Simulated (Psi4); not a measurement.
# C2H3AlF2 (SMILES C=[CH][Al]([F])[F]): r2SCAN/def2-SVP

Aim: the energy change on altering one bond length of C2H3AlF2 at r2SCAN/def2-SVP, from 2 runs. 

The results are computed with Psi4 1.11.

2 further runs of the same task are left out: 2 set aside as unsound or not needed. Runs told in other sessions of the task aren't counted.

## 1. The molecule

C2H3AlF2: 8 atoms, total charge 0, spin state singlet. As SMILES, `C=[CH][Al]([F])[F]`. The shape is that of a PBE0-D4/def2-TZVP optimisation.

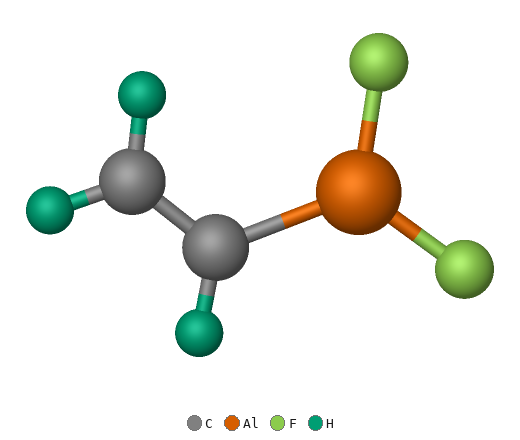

The structure, seen from a chosen angle (carbon grey, aluminium orange, fluorine green, hydrogen teal).

## 2. Energy and gradient at r2SCAN/def2-SVP

File job.py:

```python
import psi4

psi4.set_memory('2200 MB')
psi4.set_num_threads(1)
psi4.set_output_file('output.dat', False)

mol = psi4.geometry("""
0 1
C      0.84149504     0.00245664     2.50161944
C     -0.43123550    -1.07601006     0.60962565
Al    -0.53025715     0.47507715    -2.66054541
F     -2.06074634    -0.75948093    -5.06030862
F      0.96300443     3.15546468    -3.13751228
H      1.85438825     1.77388591     2.26464779
H      0.93465854    -0.82921182     4.37962927
H     -1.39726350    -2.85008494     0.99796437
units bohr
symmetry c1
no_reorient
no_com
""")

psi4.set_options({
    'basis': 'def2-SVP',
    'reference': 'rks',
    'puream': True,
    'e_convergence': 1e-09,
    'd_convergence': 1e-08,
    'scf_type': 'pk',
    'dft_radial_points': 99,
    'dft_spherical_points': 590,
})

e, wfn = psi4.gradient('r2scan', molecule=mol, return_wfn=True)
psi4.oeprop(wfn, 'MAYER_INDICES', 'QUADRUPOLE', 'DIPOLE', title='R2SCAN')
print('gradient / Eh bohr^-1')
print(e.np.round(6))
print(f'energy = {wfn.energy():.10f} Eh')
```

Started as:

```sh
$ python job.py
```

output.dat:

```text
[...]
  Running in c1 symmetry.
[...]
  Nuclear repulsion =  202.225490676850569
[...]
  Multiplicity = 1
[...]
  Nalpha       = 23
  Nbeta        = 23
[...]
    Number of basis functions: 89
[...]
   @RKS iter   1:  -519.42975386413912   -4.93311e-01   1.00778e-02 ADIIS/DIIS
[...]
   @RKS iter  12:  -519.80845392895139   -5.91172e-12   5.40319e-09 DIIS
[...]
    Orbital Energies [Eh]
    ---------------------
    Doubly Occupied:
       1A    -55.780908     2A    -24.457146     3A    -24.457069
       4A    -10.076760     5A    -10.052682     6A     -4.097134
       7A     -2.642117     8A     -2.636304     9A     -2.633161
      10A     -1.084873    11A     -1.076825    12A     -0.732935
      13A     -0.543938    14A     -0.448101    15A     -0.423172
      16A     -0.394225    17A     -0.387906    18A     -0.372018
      19A     -0.365384    20A     -0.356188    21A     -0.347561
      22A     -0.289380    23A     -0.278919
[...]
  @RKS Final Energy:  -519.80845392895139
   => Energetics <=
    Nuclear Repulsion Energy =            202.2254906768505691
    One-Electron Energy =               -1123.0270931928639584
    Two-Electron Energy =                 452.4959388265980351
    DFT Exchange-Correlation Energy =     -51.5027902395360115
    Empirical Dispersion Energy =           0.0000000000000000
    VV10 Nonlocal Energy =                  0.0000000000000000
    Total Energy =                       -519.8084539289513941
[...]
  -Total Gradient:
     Atom            X                  Y                   Z
    ------   -----------------  -----------------  -----------------
       1       -0.002871611871    -0.002240118896    -0.004702919375
       2        0.003583031728     0.000004724015     0.011137717651
       3        0.000149152403     0.004326864590    -0.007815296927
       4        0.004860591111     0.003766599419     0.007915230055
       5       -0.004781398237    -0.008458050106     0.001299354892
       6       -0.003774479444    -0.006498173675     0.000711281060
       7       -0.000555396027     0.002732767144    -0.006925096380
       8        0.003405435690     0.006513966219    -0.001857231346
[...]
 Multipole Moments:
 ------------------------------------------------------------------------------------
     Multipole            Electronic (a.u.)      Nuclear  (a.u.)        Total (a.u.)
 ------------------------------------------------------------------------------------
 L = 1.  Multiply by 2.5417464519 to convert [e a0] to [Debye]
 Dipole X            :         12.9995165          -12.9196796            0.0798369
 Dipole Y            :        -19.6967895           19.3931253           -0.3036641
 Dipole Z            :         82.8855717          -82.0577665            0.8278052
 Magnitude           :                                                    0.8853515
 L = 2.  Multiply by 1.3450342976 to convert [e a0^2] to [Debye ang]
 Quadrupole XX       :        -86.5621965           61.8508769          -24.7113196
 Quadrupole XY       :        -49.2710261           47.4527952           -1.8182309
[...]
```

The script printed:

```text
gradient / Eh bohr^-1
[[-2.8720e-03 -2.2400e-03 -4.7030e-03]
 [ 3.5830e-03  5.0000e-06  1.1138e-02]
 [ 1.4900e-04  4.3270e-03 -7.8150e-03]
 [ 4.8610e-03  3.7670e-03  7.9150e-03]
 [-4.7810e-03 -8.4580e-03  1.2990e-03]
 [-3.7740e-03 -6.4980e-03  7.1100e-04]
 [-5.5500e-04  2.7330e-03 -6.9250e-03]
 [ 3.4050e-03  6.5140e-03 -1.8570e-03]]
energy = -519.8084539290 Eh
```

Wall time 38 s (1 thread of Intel Xeon Platinum 8488C (Sapphire Rapids), shared host); peak memory 1.4 GiB.

## 3. The distorted shape at the same level

File calc.dat:

```
memory 2.2 GB

molecule molecule1 {
  0 1
  C      0.177309    -0.467385     1.386498
  C     -0.496191    -1.038085     0.385298
  Al    -0.548591    -0.217285    -1.345202
  F     -1.358491    -0.870585    -2.615102
  F      0.241609     1.201115    -1.597602
  H      0.981300     0.938700     1.198400
  H      0.226609    -0.907485     2.380298
  H     -1.007391    -1.976885     0.590798
  units angstrom
  symmetry c1
  no_reorient
  no_com
}

set {
  puream               true
  e_convergence        1e-09
  d_convergence        1e-08
  scf_type             pk
  dft_radial_points    99
  dft_spherical_points 590
}

energy_value = gradient('r2scan/def2-SVP')
```

Started as:

```sh
$ psi4 -i calc.dat -o calc.out -n 1
```

calc.out, cut to the lines that bear on the results:

```text
[...]
  Running in c1 symmetry.
[...]
  Nuclear repulsion =  200.738402300069311
[...]
  Multiplicity = 1
[...]
  Nalpha       = 23
  Nbeta        = 23
[...]
    Number of basis functions: 89
[...]
   @RKS iter   1:  -519.30039712627763   -4.98685e-01   1.04837e-02 ADIIS/DIIS
[...]
   @RKS iter  12:  -519.73503102482323   -9.54969e-11   8.43776e-09 DIIS
[...]
  @RKS Final Energy:  -519.73503102482323
   => Energetics <=
    Nuclear Repulsion Energy =            200.7384023000693105
    One-Electron Energy =               -1119.9732005407108772
    Two-Electron Energy =                 450.8634583444950295
    DFT Exchange-Correlation Energy =     -51.3636911286766633
    Empirical Dispersion Energy =           0.0000000000000000
    VV10 Nonlocal Energy =                  0.0000000000000000
    Total Energy =                       -519.7350310248232290
[...]
 Multipole Moments:
 ------------------------------------------------------------------------------------
     Multipole            Electronic (a.u.)      Nuclear  (a.u.)        Total (a.u.)
 ------------------------------------------------------------------------------------
 L = 1.  Multiply by 2.5417464519 to convert [e a0] to [Debye]
 Dipole X            :         35.6803841          -35.7090113           -0.0286272
 Dipole Y            :         20.0094729          -20.4627576           -0.4532847
 Dipole Z            :         77.5028211          -76.7260743            0.7767468
 Magnitude           :                                                    0.8997900
[...]
  -Total Gradient:
     Atom            X                  Y                   Z
    ------   -----------------  -----------------  -----------------
       1       -0.035845505324    -0.066060625587     0.014768677700
       2       -0.005165873237    -0.012822257565     0.008464694963
       3       -0.001303638397     0.002171060913    -0.008209782691
       4        0.004819489142     0.003949659922     0.007438443127
       5       -0.004098683233    -0.007702980265     0.001977473224
       6        0.044822162276     0.078682373927    -0.011035034773
       7       -0.006209527376    -0.005291053462    -0.009162206035
       8        0.003057494196     0.007306267261    -0.004450431397
[...]
```

Run time: 38 s. Hardware: 1 thread of Intel Xeon Platinum 8488C (Sapphire Rapids), shared host; peak memory 1.4 GiB.

## 4. Results

At r2SCAN/def2-SVP:

```
                                                         quantity          value
                                        first shape: total energy  -519.80845 Eh
                                       first shape: dipole moment         2.25 D
                                         first shape: HOMO energy       -7.59 eV
                                         first shape: LUMO energy       -1.93 eV
                                       first shape: HOMO–LUMO gap        5.66 eV
                            first shape: largest force on an atom     0.602 eV/Å
                                    distorted shape: total energy  -519.73503 Eh
                                   distorted shape: dipole moment         2.29 D
                                     distorted shape: HOMO energy       -7.57 eV
                                     distorted shape: LUMO energy       -1.98 eV
                                   distorted shape: HOMO–LUMO gap        5.59 eV
                        distorted shape: largest force on an atom     4.691 eV/Å
energy change with the C1–H6 bond stretched from 1.087 to 1.631 Å       1.998 eV
```

With the C1–H6 bond stretched from 1.087 to 1.631 Å the energy rises by 2.00 eV (46 kcal/mol). The first shape isn't relaxed at this level, so the change isn't measured from a minimum. The largest force (first shape) is 0.60 eV/Å: the shape isn't a stationary point for this species at this level.
